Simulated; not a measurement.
# YCo$_{2}$Si$_{2}$: geometry relaxation (part 1 of 2)

YCo$_{2}$Si$_{2}$ (I4/mmm, 5 atoms in the cell), computed with DFT PBE, scalar-relativistic, plane waves, PAW, no spin polarisation.

The structure was built on a prototype by a generator; it need not be a known phase. It belongs to a series of runs on one base structure; here: La -> Y on all its sites, cell and atoms relaxed. Figures and captions count atoms from 1; the log counts them from 0 in places.

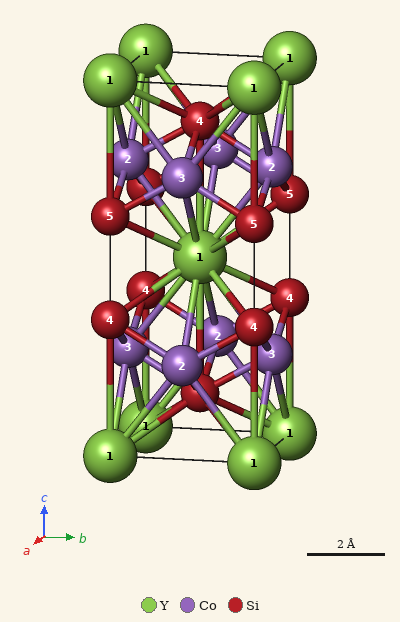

The structure as given in the input (ball-and-stick view of the cell 2 times as large as that of the calculation, set on its symmetry axes, seen slightly off an axis; atoms are numbered from 1 in the order of the input). An atom can appear more than once, as a periodic image.

### Input file
```yaml
crystal:
  lattice:
    - [-1.9495512639, 1.9495512639, 5.0430393448]
    - [1.9495512639, -1.9495512639, 5.0430393448]
    - [1.9495512639, 1.9495512639, -5.0430393448]
  atoms:
    - { symbol: "Y", position: [0.0, 0.0, 0.0] }
    - { symbol: Co, position: [0.75, 0.25, 0.5] }
    - { symbol: Co, position: [0.25, 0.75, 0.5] }
    - { symbol: Si, position: [0.3622214847, 0.3622214847, 0.0] }
    - { symbol: Si, position: [0.6377785153, 0.6377785153, 0.0] }
basis:
  ecutwfc: 420
kpoints:
  mp_grid: { grid: [8, 8, 8] }
hamiltonian:
  xc: pbe
scf:
  occupations: { method: gaussian, width: 0.1 }
output:
  forces: true
  stress: true
  eigenvalues: true
relax:
  adjacent_minimum: "off"
  f_tol: 0.05
  max_steps: 50
  cell: { stress_tol: 0.5 }
```

Hardware: 8 threads of Arm Neoverse V2, 24 GiB of memory available, shared host.

Launched with:
```bash
dft run input.yaml --threads 8 --pin off --max-ram 14336MiB --backend cpu --events-out ev --progress --plain --runs-dir out
```

### Output
```
basis.fft_grid_basis auto: the FFT boxes are laid along the combinations [[1, 0, 1], [0, 1, 1], [0, 0, 1]] of the cell's own vectors, 3.899, 3.899 and 5.747 Å long. The dense box has 27×27×40 points. Along the cell's own vectors, as sized, it would have 40×40×40, 2.19 times as many. Of the 16 symmetry operations that the crystal satisfies within crystal.symmetry.tolerance (time reversal apart; of a slab, those that keep its plane) the dense box along the cell's own vectors carries 16, and the one as laid loses 12 of those. basis.fft_grid_basis: typed keeps the cell's own vectors: state it where this run's energies or levels are differenced outside the engine with another run's, or held beside a run that keeps those vectors.
Engine: dft, aarch64-unknown-linux-gnu
Pseudopotentials: kind: paw
Pseudopotential: Y, paw, valence charge 11, recommended cutoff 420 eV (normal), Y.paw
Pseudopotential: Co, paw, valence charge 17, recommended cutoff 420 eV (normal), Co.paw
Pseudopotential: Si, paw, valence charge 4, recommended cutoff 420 eV (normal), Si.paw
Functional definition: PBE
  parameter kappa = 0.804
  parameter beta = 0.06672455060314922
  exchange = pbe_x(kappa = kappa, mu = beta*pi^2/3)
  correlation = pbe_c(beta = beta)
Crystal: 5 atoms, lattice volume = 76.669 Å³
Basis set: ecut = 420 eV, 1541 PW (Γ), FFT grids on a1+a3, a2+a3, a3, exchange–correlation on 54×54×80 points (8 copies of the dense FFT grid, shifted against one another)
Bands: 32, of which v1, the nominal top of the filled ones, is band 27 counted from 1 (26 counted from 0)
Symmetry: 16 space group operations
Space group: I4/mmm (ITA 139), of the structure as read, at distance tolerance 4.2e-5 Å
k-points: 59 of 512
Non-local potential: Y, projectors of the file, l = 0: 3, l = 1: 2, l = 2: 2, l = 3: 1
Non-local potential: Co, projectors of the file, l = 0: 3, l = 1: 2, l = 2: 3, l = 3: 1
Non-local potential: Si, projectors of the file, l = 0: 2, l = 1: 2, l = 2: 2
PAW form: soft (Blöchl's): semilocal exchange-correlation on the pseudo side does not see the compensation charge
PAW one-centre angular grid: Y, 590 points (default); XC on 64 Gauss nodes
PAW one-centre angular grid: Co, 590 points (default); XC on 64 Gauss nodes
PAW one-centre angular grid: Si, 110 points (default); XC on 64 Gauss nodes
Initial density: superposition of atomic densities (neutral atoms: chi_scale 0, normalization atom), corrected by the library's trained network
Initial wavefunctions: pseudopotential atomic-orbital guess
Functional: x = pbe(κ = 0.804, μ = 0.2195149727645171), c = pbe(β = 0.06672455060314922)
SCF iter   1: F=—  HF=-15376.618848 eV  |F-HF|=—  |Δ(HF+E_count)|=         —  Δρ=7.43e-3  dr2=4.76e-2  ethr=1.77e-3  ⟨swp⟩=5.6  Hψ=7537  notcnv=0
preconditioner: auto → Kerker (q_TF=auto, 2.565 Å⁻¹)  [metal: Δε(μ)=0.079 eV  Ē_g=8.674 eV  σ=0.100 eV  W_gap=0.42  n_scr=24 (ndim 8)  ℏωp=25.1 eV  f_vac=0.000  D(μ)=2.45/eV (n_scr^D=14)]
SCF iter   2: F=—  HF=-15376.615201 eV  |F-HF|=—  |Δ(HF+E_count)|=   3.65e-3  Δρ=2.95e-3  dr2=1.44e-2  ethr=8.99e-5  ⟨swp⟩=1.0  Hψ=2360  notcnv=0
SCF iter   3: F=—  HF=-15376.613376 eV  |F-HF|=—  |Δ(HF+E_count)|=   1.83e-3  Δρ=6.52e-4  dr2=1.38e-3  ethr=2.72e-5  ⟨swp⟩=1.1  Hψ=1882  notcnv=0
SCF iter   4: F=—  HF=-15376.613108 eV  |F-HF|=—  |Δ(HF+E_count)|=   2.67e-4  Δρ=2.26e-4  dr2=5.95e-5  ethr=2.61e-6  ⟨swp⟩=2.0  Hψ=2598  notcnv=0  defer=1
SCF iter   5: F=—  HF=-15376.613113 eV  |F-HF|=—  |Δ(HF+E_count)|=   4.86e-6  Δρ=1.23e-4  dr2=9.42e-6  ethr=1.12e-7  ⟨swp⟩=2.0  Hψ=2629  notcnv=0  defer=1
SCF iter   6: F=—  HF=-15376.613113 eV  |F-HF|=—  |Δ(HF+E_count)|=   5.79e-7  Δρ=6.10e-5  dr2=2.16e-6  ethr=1.78e-8  ⟨swp⟩=2.0  Hψ=2496  notcnv=0  defer=1
SCF iter   7: F=—  HF=-15376.613113 eV  |F-HF|=—  |Δ(HF+E_count)|=   3.10e-8  Δρ=1.20e-5  dr2=1.30e-7  ethr=4.07e-9  ⟨swp⟩=1.0  Hψ=1864  notcnv=0  defer=1
SCF iter   8: F=-15376.613113 eV  HF=-15376.613113 eV  |F-HF|=1.25e-8  |Δ(HF+E_count)|=   1.54e-8  Δρ=4.81e-6  dr2=2.16e-8  ethr=1.89e-10  ⟨swp⟩=6.2  Hψ=6997  notcnv=0
SCF 1 converged in 8 iterations: F = -15376.613113 eV  dr2 = 2.16e-8
  greatest PAW one-centre occupation: 1.000 electrons in one spin orbital (limit 2), on the Co atom at site 2 (counted from 0), in its partial waves of l = 1
relax step   1: F+E_penalty+E_count = -15376.61311264 eV  Δ(F+E_penalty+E_count) = +0.000e0 eV  max|allowed force component| = 9.607e-1 eV/Å  Δτ_max = 0.0000 Å  P = -3.408 GPa  Ω = 76.669 Å³  (8 SCF iters, dr2 threshold 1.00e-7 eV, accepted)
Crystal: 5 atoms, lattice volume = 71.298 Å³
Basis set: ecut = 420 eV, 1413 PW (Γ), FFT grids on a1+a3, a2+a3, a3, exchange–correlation on 54×54×80 points (8 copies of the dense FFT grid, shifted against one another)
Initial density: handed on by an earlier stage of this run
Initial wavefunctions: those handed on with the density
iter 1 solved again at ethr=9.82e-4 eV; its pass at ethr=3.10e-3 eV (dr2=5.20e-1 eV) is discarded
SCF iter   1: F=—  HF=-15376.775754 eV  |F-HF|=—  |Δ(HF+E_count)|=         —  Δρ=2.81e-2  dr2=5.26e-1  ethr=9.82e-4  ⟨swp⟩=1.0  Hψ=10782  notcnv=0
preconditioner: auto → Kerker (q_TF=auto, 2.597 Å⁻¹)  [metal: Δε(μ)=0.015 eV  Ē_g=8.837 eV  σ=0.100 eV  W_gap=0.09  n_scr=22 (ndim 8)  ℏωp=26.0 eV  f_vac=0.000  D(μ)=2.57/eV (n_scr^D=22)]
SCF iter   2: F=—  HF=-15376.739631 eV  |F-HF|=—  |Δ(HF+E_count)|=   3.61e-2  Δρ=8.04e-3  dr2=7.20e-2  ethr=9.82e-4  ⟨swp⟩=2.1  Hψ=2179  notcnv=0
SCF iter   3: F=—  HF=-15376.732180 eV  |F-HF|=—  |Δ(HF+E_count)|=   7.45e-3  Δρ=2.40e-3  dr2=9.11e-3  ethr=1.36e-4  ⟨swp⟩=1.0  Hψ=1888  notcnv=0
SCF iter   4: F=—  HF=-15376.731546 eV  |F-HF|=—  |Δ(HF+E_count)|=   6.34e-4  Δρ=1.03e-3  dr2=5.73e-4  ethr=1.72e-5  ⟨swp⟩=2.0  Hψ=2196  notcnv=0
SCF iter   5: F=—  HF=-15376.731449 eV  |F-HF|=—  |Δ(HF+E_count)|=   9.74e-5  Δρ=2.92e-4  dr2=5.47e-5  ethr=1.08e-6  ⟨swp⟩=2.0  Hψ=2639  notcnv=0
SCF iter   6: F=—  HF=-15376.731420 eV  |F-HF|=—  |Δ(HF+E_count)|=   2.87e-5  Δρ=8.99e-5  dr2=4.21e-6  ethr=1.03e-7  ⟨swp⟩=1.9  Hψ=2345  notcnv=0
SCF iter   7: F=—  HF=-15376.731419 eV  |F-HF|=—  |Δ(HF+E_count)|=   1.02e-6  Δρ=3.28e-5  dr2=5.46e-7  ethr=9.43e-10  ⟨swp⟩=6.9  Hψ=8563  notcnv=0
SCF iter   8: F=-15376.731419 eV  HF=-15376.731419 eV  |F-HF|=4.67e-9  |Δ(HF+E_count)|=   7.03e-8  Δρ=4.33e-6  dr2=1.33e-8  ethr=9.43e-10  ⟨swp⟩=5.0  Hψ=7186  notcnv=0
SCF 2 converged in 8 iterations: F = -15376.731419 eV  dr2 = 1.33e-8
relax step   2: F+E_penalty+E_count = -15376.73141920 eV  Δ(F+E_penalty+E_count) = -1.183e-1 eV  max|allowed force component| = 6.303e-3 eV/Å  Δτ_max = 0.1018 Å  P = +4.510 GPa  Ω = 71.298 Å³  energy of the carried Pulay correction = +2.069e-3 eV  (8 SCF iters, dr2 threshold 5.00e-7 eV, accepted)
Crystal: 5 atoms, lattice volume = 73.334 Å³
Basis set: ecut = 420 eV, 1461 PW (Γ), FFT grids on a1+a3, a2+a3, a3, exchange–correlation on 54×54×80 points (8 copies of the dense FFT grid, shifted against one another)
iter 1 solved again at ethr=1.07e-4 eV; its pass at ethr=3.10e-3 eV (dr2=5.69e-2 eV) is discarded
SCF iter   1: F=—  HF=-15376.760960 eV  |F-HF|=—  |Δ(HF+E_count)|=         —  Δρ=9.51e-3  dr2=5.91e-2  ethr=1.07e-4  ⟨swp⟩=1.0  Hψ=9176  notcnv=0
preconditioner: auto → Kerker (q_TF=auto, 2.585 Å⁻¹)  [metal: Δε(μ)=0.091 eV  Ē_g=8.775 eV  σ=0.100 eV  W_gap=0.44  n_scr=24 (ndim 8)  ℏωp=25.7 eV  f_vac=0.000  D(μ)=2.64/eV (n_scr^D=22)]
SCF iter   2: F=—  HF=-15376.756708 eV  |F-HF|=—  |Δ(HF+E_count)|=   4.25e-3  Δρ=2.59e-3  dr2=6.87e-3  ethr=1.07e-4  ⟨swp⟩=1.0  Hψ=1888  notcnv=0
SCF iter   3: F=—  HF=-15376.756032 eV  |F-HF|=—  |Δ(HF+E_count)|=   6.76e-4  Δρ=6.77e-4  dr2=6.73e-4  ethr=1.30e-5  ⟨swp⟩=1.0  Hψ=1888  notcnv=0
SCF iter   4: F=—  HF=-15376.756005 eV  |F-HF|=—  |Δ(HF+E_count)|=   2.67e-5  Δρ=3.20e-4  dr2=4.97e-5  ethr=1.27e-6  ⟨swp⟩=2.1  Hψ=2351  notcnv=0
SCF iter   5: F=—  HF=-15376.756003 eV  |F-HF|=—  |Δ(HF+E_count)|=   1.59e-6  Δρ=6.87e-5  dr2=3.63e-6  ethr=9.38e-8  ⟨swp⟩=2.2  Hψ=2678  notcnv=0
SCF iter   6: F=-15376.756003 eV  HF=-15376.756003 eV  |F-HF|=1.08e-7  |Δ(HF+E_count)|=   1.33e-7  Δρ=1.97e-5  dr2=1.58e-7  ethr=9.43e-10  ⟨swp⟩=5.9  Hψ=8202  notcnv=0
SCF 3 converged in 6 iterations: F = -15376.756003 eV  dr2 = 1.58e-7
relax step   3: F+E_penalty+E_count = -15376.75600309 eV  Δ(F+E_penalty+E_count) = -2.458e-2 eV  max|allowed force component| = 2.406e-1 eV/Å  Δτ_max = 0.0225 Å  P = +0.488 GPa  Ω = 73.334 Å³  energy of the carried Pulay correction = +1.267e-3 eV  (6 SCF iters, dr2 threshold 5.00e-7 eV, accepted)
Crystal: 5 atoms, lattice volume = 73.611 Å³
Basis set: ecut = 420 eV, 1453 PW (Γ), FFT grids on a1+a3, a2+a3, a3, exchange–correlation on 54×54×80 points (8 copies of the dense FFT grid, shifted against one another)
iter 1 solved again at ethr=5.97e-6 eV; its pass at ethr=3.10e-3 eV (dr2=3.16e-3 eV) is discarded
SCF iter   1: F=—  HF=-15376.759645 eV  |F-HF|=—  |Δ(HF+E_count)|=         —  Δρ=1.52e-3  dr2=3.18e-3  ethr=5.97e-6  ⟨swp⟩=2.0  Hψ=9023  notcnv=0
preconditioner: auto → Kerker (q_TF=auto, 2.583 Å⁻¹)  [metal: Δε(μ)=0.031 eV  Ē_g=8.727 eV  σ=0.100 eV  W_gap=0.17  n_scr=24 (ndim 8)  ℏωp=25.6 eV  f_vac=0.000  D(μ)=2.50/eV (n_scr^D=14)]
SCF iter   2: F=—  HF=-15376.759225 eV  |F-HF|=—  |Δ(HF+E_count)|=   4.20e-4  Δρ=9.53e-4  dr2=1.52e-3  ethr=5.97e-6  ⟨swp⟩=1.0  Hψ=1888  notcnv=0
SCF iter   3: F=—  HF=-15376.758911 eV  |F-HF|=—  |Δ(HF+E_count)|=   3.13e-4  Δρ=2.37e-4  dr2=3.93e-5  ethr=2.86e-6  ⟨swp⟩=2.0  Hψ=2512  notcnv=0
SCF iter   4: F=—  HF=-15376.758902 eV  |F-HF|=—  |Δ(HF+E_count)|=   9.27e-6  Δρ=6.27e-5  dr2=5.09e-6  ethr=7.41e-8  ⟨swp⟩=2.0  Hψ=2710  notcnv=0
SCF iter   5: F=—  HF=-15376.758902 eV  |F-HF|=—  |Δ(HF+E_count)|=   9.26e-8  Δρ=5.36e-5  dr2=1.82e-6  ethr=9.61e-9  ⟨swp⟩=2.0  Hψ=3350  notcnv=0
SCF iter   6: F=-15376.758902 eV  HF=-15376.758902 eV  |F-HF|=1.75e-7  |Δ(HF+E_count)|=   1.44e-7  Δρ=2.40e-5  dr2=2.87e-7  ethr=9.43e-10  ⟨swp⟩=3.3  Hψ=7576  notcnv=0
SCF 4 converged in 6 iterations: F = -15376.758902 eV  dr2 = 2.87e-7
relax step   4: F+E_penalty+E_count = -15376.75890183 eV  Δ(F+E_penalty+E_count) = -2.899e-3 eV  max|allowed force component| = 1.297e-1 eV/Å  Δτ_max = 0.0219 Å  P = -0.610 GPa  Ω = 73.611 Å³  energy of the carried Pulay correction = +1.160e-3 eV  (6 SCF iters, dr2 threshold 5.00e-7 eV, accepted)
Crystal: 5 atoms, lattice volume = 73.394 Å³
iter 1 solved again at ethr=5.77e-7 eV; its pass at ethr=3.10e-3 eV (dr2=3.06e-4 eV) is discarded
SCF iter   1: F=—  HF=-15376.760394 eV  |F-HF|=—  |Δ(HF+E_count)|=         —  Δρ=6.20e-4  dr2=3.23e-4  ethr=5.77e-7  ⟨swp⟩=2.0  Hψ=8835  notcnv=0
preconditioner: auto → Kerker (q_TF=auto, 2.584 Å⁻¹)  [metal: Δε(μ)=0.031 eV  Ē_g=8.753 eV  σ=0.100 eV  W_gap=0.17  n_scr=24 (ndim 8)  ℏωp=25.6 eV  f_vac=0.000  D(μ)=2.53/eV (n_scr^D=14)]
SCF iter   2: F=—  HF=-15376.760340 eV  |F-HF|=—  |Δ(HF+E_count)|=   5.37e-5  Δρ=3.14e-4  dr2=1.69e-4  ethr=5.77e-7  ⟨swp⟩=1.1  Hψ=1892  notcnv=0
SCF iter   3: F=—  HF=-15376.760308 eV  |F-HF|=—  |Δ(HF+E_count)|=   3.23e-5  Δρ=9.31e-5  dr2=2.04e-5  ethr=3.19e-7  ⟨swp⟩=1.8  Hψ=2142  notcnv=0
SCF iter   4: F=—  HF=-15376.760302 eV  |F-HF|=—  |Δ(HF+E_count)|=   5.42e-6  Δρ=3.71e-5  dr2=1.35e-6  ethr=3.84e-8  ⟨swp⟩=2.0  Hψ=2690  notcnv=0
iter 5 did not close the SCF: its close was put off for the readings that it lacked (scf_convergence_deferred on its scf_iter line)
SCF iter   5: F=-15376.760302 eV  HF=-15376.760302 eV  |F-HF|=1.11e-7  |Δ(HF+E_count)|=  3.78e-10  Δρ=2.15e-5  dr2=2.30e-7  ethr=2.54e-9  ⟨swp⟩=2.1  Hψ=2542  notcnv=0
SCF iter   6: F=-15376.760302 eV  HF=-15376.760302 eV  |F-HF|=2.52e-8  |Δ(HF+E_count)|=   1.81e-8  Δρ=8.91e-6  dr2=2.40e-8  ethr=4.34e-10  ⟨swp⟩=2.5  Hψ=6689  notcnv=0
SCF 5 converged in 6 iterations: F = -15376.760302 eV  dr2 = 2.40e-8
relax step   5: F+E_penalty+E_count = -15376.76030215 eV  Δ(F+E_penalty+E_count) = -1.400e-3 eV  max|allowed force component| = 1.413e-3 eV/Å  Δτ_max = 0.0072 Å  P = -0.014 GPa  Ω = 73.394 Å³  energy of the carried Pulay correction = +1.244e-3 eV  (6 SCF iters, dr2 threshold 5.00e-7 eV, accepted)
Initial wavefunctions: pseudopotential atomic-orbital guess (no wavefunctions were taken with the density)
iter 1 solved again at ethr=4.64e-7 eV; its pass at ethr=3.10e-3 eV (dr2=2.46e-4 eV) is discarded
SCF iter   1: F=—  HF=-15376.759320 eV  |F-HF|=—  |Δ(HF+E_count)|=         —  Δρ=1.55e-4  dr2=2.27e-6  ethr=4.64e-7  ⟨swp⟩=3.0  Hψ=12116  notcnv=0
preconditioner: auto → Kerker (q_TF=auto, 2.584 Å⁻¹)  [metal: Δε(μ)=0.032 eV  Ē_g=8.752 eV  σ=0.100 eV  W_gap=0.18  n_scr=24 (ndim 8)  ℏωp=25.6 eV  f_vac=0.000  D(μ)=2.53/eV (n_scr^D=14)]
SCF iter   2: F=—  HF=-15376.759324 eV  |F-HF|=—  |Δ(HF+E_count)|=   4.07e-6  Δρ=8.71e-5  dr2=9.83e-7  ethr=4.28e-9  ⟨swp⟩=1.9  Hψ=2455  notcnv=0
SCF iter   3: F=—  HF=-15376.759323 eV  |F-HF|=—  |Δ(HF+E_count)|=   1.59e-7  Δρ=1.35e-5  dr2=4.81e-8  ethr=1.85e-9  ⟨swp⟩=2.0  Hψ=2006  notcnv=0
iter 4 did not close the SCF: its close was put off for the readings that it lacked (scf_convergence_deferred on its scf_iter line)
SCF iter   4: F=-15376.759323 eV  HF=-15376.759323 eV  |F-HF|=7.88e-10  |Δ(HF+E_count)|=   5.67e-9  Δρ=1.47e-6  dr2=1.02e-9  ethr=9.08e-11  ⟨swp⟩=2.0  Hψ=2513  notcnv=0
iter 5 did not close the SCF: its close was put off for the readings that it lacked (scf_convergence_deferred on its scf_iter line)
SCF iter   5: F=-15376.759323 eV  HF=-15376.759323 eV  |F-HF|=4.62e-10  |Δ(HF+E_count)|=   1.14e-9  Δρ=1.04e-6  dr2=7.28e-10  ethr=1.92e-12  ⟨swp⟩=2.0  Hψ=3452  notcnv=0
SCF iter   6: F=-15376.759323 eV  HF=-15376.759323 eV  |F-HF|=1.27e-11  |Δ(HF+E_count)|=  8.55e-11  Δρ=1.60e-7  dr2=1.74e-11  ethr=1.37e-12  ⟨swp⟩=2.1  Hψ=4971  notcnv=0
SCF 6 converged in 6 iterations: F = -15376.759323 eV  dr2 = 1.74e-11
  greatest PAW one-centre occupation: 1.000 electrons in one spin orbital (limit 2), on the Co atom at site 2 (counted from 0), in its partial waves of l = 0
relax step   6: F+E_penalty+E_count = -15376.75932348 eV  Δ(F+E_penalty+E_count) = +9.787e-4 eV  max|allowed force component| = 1.677e-3 eV/Å  Δτ_max = 0.0000 Å  P = -0.029 GPa  Ω = 73.394 Å³  stress off target by 3.68e-2 GPa  SCF on the basis re-selected at this cell (its energy is not comparable with the rows above)  (6 SCF iters)
```

Cost: the PBE cell relaxation behind this (5 atoms in its input) needed 6.7 s of wall time on 8 threads of Arm Neoverse V2. The machine was shared, and the program was a development build.
